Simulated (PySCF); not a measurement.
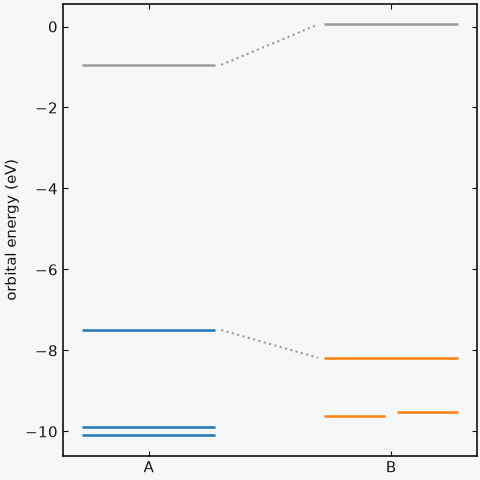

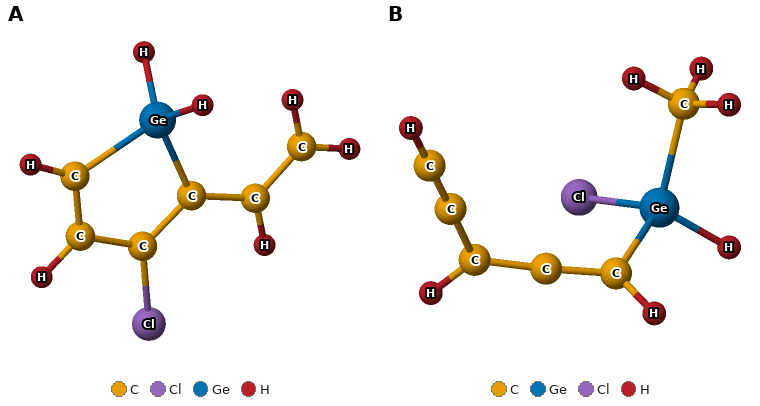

Related molecules: A is C₆H₇ClGe, SMILES C=C[C]1=C(Cl)C=[CH][GeH2]1, singlet; B is C₆H₇ClGe, SMILES C#CC=C=[CH][Ge@H]([CH3])[Cl], singlet. Frontier orbital energies, CAM-B3LYP/def2-SVPD in PySCF, at a GFN2-xTB geometry (no frequency check); drawn are at most three filled levels and, in grey, the LUMO with any level within 0.03 eV of it; dotted lines join the HOMOs and the LUMOs.

Question: What does the change do to the frontier levels?

Answer: From A to B the HOMO falls by 0.69 eV and the LUMO rises by 1.00 eV, so the separation goes from 6.55 to 8.23 eV.

Caveats, for all or some of the runs: empty levels above zero depend strongly on the basis; one conformer of a flexible molecule; the tight-binding geometry is rougher than a DFT one and adds to the error.

Timing: of two timed runs behind this (TDDFT CAM-B3LYP/def2-SVPD; inputs of 15 atoms), the shorter needed 2.3 min of wall time and the longer 2.4 min, on one thread of Arm Neoverse N1. The hosts were shared, so the times are rough.
